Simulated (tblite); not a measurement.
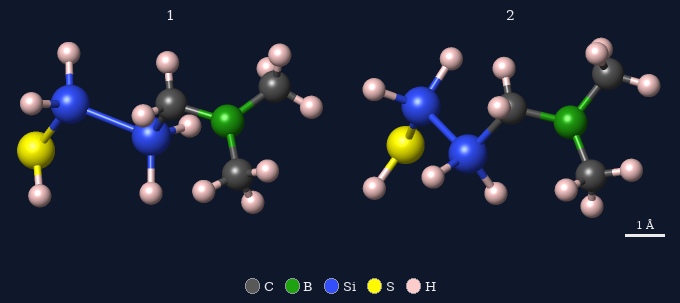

Two geometries of C$_{3}$H$_{13}$BSSi$_{2}$, drawn at one scale. One is the start of a relaxation, the other its converged end. A ball-and-stick model, seen at a tilt.

All numbers below come from GFN2-xTB geometry optimisation, gas phase in tblite. 

Which of the two is the end point?

Answer. Structure 1 is the relaxed one. Over 223 geometry steps the energy falls by 21.2 kcal/mol. The largest moves after the best rigid fit, 2.22 Å, are those of H atoms. By element the largest moves are H 2.22 Å, Si 1.06 Å, S 0.88 Å, C 0.71 Å, B 0.45 Å. Near-neighbour distances that change, for instance: H–S 1.414 → 1.324 Å, Si–Si 2.241 → 2.318 Å, C–Si 1.845 → 1.910 Å, C–H 1.116 → 1.088 Å. Among the angles between lasting bonds that change: Si–S–H 107.3° → 97.0°, Si–Si–H 107.3° → 116.7°, Si–Si–H 107.9° → 116.8°. Among other motions, groups turn about C–Si by about 55°, Si–Si by about 50°. Cost: 1.8 s on 1 thread of Arm Neoverse V2, with other jobs on the host.
